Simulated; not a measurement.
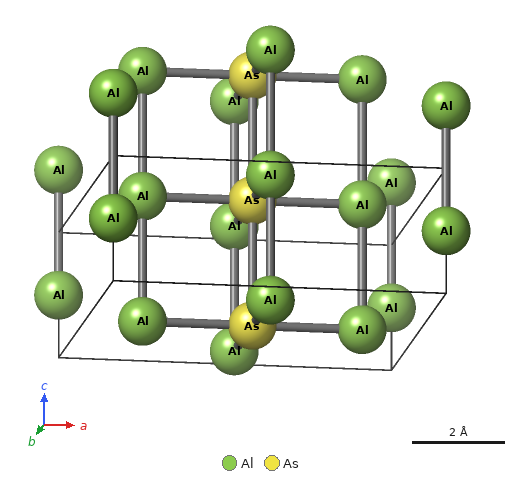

Solid Al5As (a generated structure, set up in P4/mmm) (coarse preliminary run), before the relaxation. The picture is a ball-and-stick view of the cell of the calculation, repeated 1 × 1 × 2 with one cell outlined, seen from a free direction.

Level of theory: DFT PBE, scalar-relativistic, plane waves, PAW.

Input file:
```yaml
crystal:
  lattice:
    - [7.3922340527, 0.0, 0.0]
    - [0.0, 7.3922340527, 0.0]
    - [0.0, 0.0, 2.8163878814]
  atoms:
    - { symbol: Al, position: [0.1699801567, 0.5, 0.0] }
    - { symbol: Al, position: [0.8300198433, 0.5, 0.0] }
    - { symbol: Al, position: [0.5, 0.1699801567, 0.0] }
    - { symbol: Al, position: [0.5, 0.8300198433, 0.0] }
    - { symbol: Al, position: [0.0, 0.0, 0.5] }
    - { symbol: As, position: [0.5, 0.5, 0.0] }
basis:
  ecutwfc: 420
kpoints:
  mp_grid: { grid: [4, 4, 6] }
hamiltonian:
  xc: pbe
scf:
  occupations: { method: gaussian, width: 0.1 }
  lower_state_search: "off"
output:
  forces: true
  stress: true
  eigenvalues: true
relax:
  adjacent_minimum: "off"
  f_tol: 0.04
  max_steps: 70
  cell: { stress_tol: 0.4 }
```

Command:
```bash
dft run input.yaml --threads 1 --pin off --max-ram 2560MiB --backend cpu --events-out ev --progress --plain --runs-dir out
```

Q: What does the optimiser find from here?

A: No atom moves by more than 0.005 Å relative to the cell. The drawn cell changes as follows: a = b 7.392 → 7.798 Å (+5.5 %), c 2.816 → 2.651 Å (−5.9 %); the volume changes by +4.8 %. Among the contacts that change: Al1–Al1 2.816 → 2.651 Å, As6–As6 2.816 → 2.651 Å, Al1–Al2 2.513 → 2.653 Å, Al1–As6 2.440 → 2.573 Å. The space group stays P4/mmm (No. 123). Over 4 accepted moves (5 points after the start) the energy falls by 94.0 meV per atom. The largest force component goes from 0.088 to 0.0043 eV/Å. Pressure: 0.30 GPa at the start and 0.02 GPa at the end. At 1 point the geometry stayed and the basis and grid were re-selected for the new cell (energy shift of 0.5 meV per atom at most each time).

History of the run:

```
step  E − E(0), meV/atom  largest force component, eV/Å  pressure, GPa  volume, Å³/atom                      note
   0                0.00                         0.0883           0.30           25.650                          
   1              -76.22                         0.0276           1.36           25.418                          
   2              -91.80                         0.0840           0.67           26.545                          
   3              -93.27                         0.0476          -0.26           27.043                          
   4              -93.51                         0.0035           0.00           26.871                          
   5              -94.01                         0.0043           0.02           26.871  same geometry, new basis
```

Final geometry:

```
Al As
1.0
     7.79842    0.00000    0.00000
     0.00000    7.79842    0.00000
     0.00000    0.00000    2.65112
Al As
5 1
Direct
  0.17007 0.50000 0.00000
  0.82993 0.50000 0.00000
  0.50000 0.17007 0.00000
  0.50000 0.82993 0.00000
  0.00000 0.00000 0.50000
  0.50000 0.50000 0.00000
```

The end point in the same view:

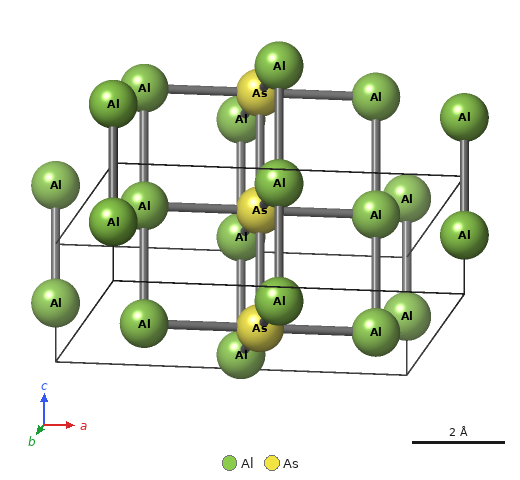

Limits of the set-up: the k-point mesh may be coarse for a cell with partly filled bands.

Run time: the PBE cell relaxation behind this (6 atoms in its input) needed 38 s of wall time on one thread of Arm Neoverse V1, with a peak memory of 0.4 GiB. The host was shared, so the time is rough. The program was a development build.
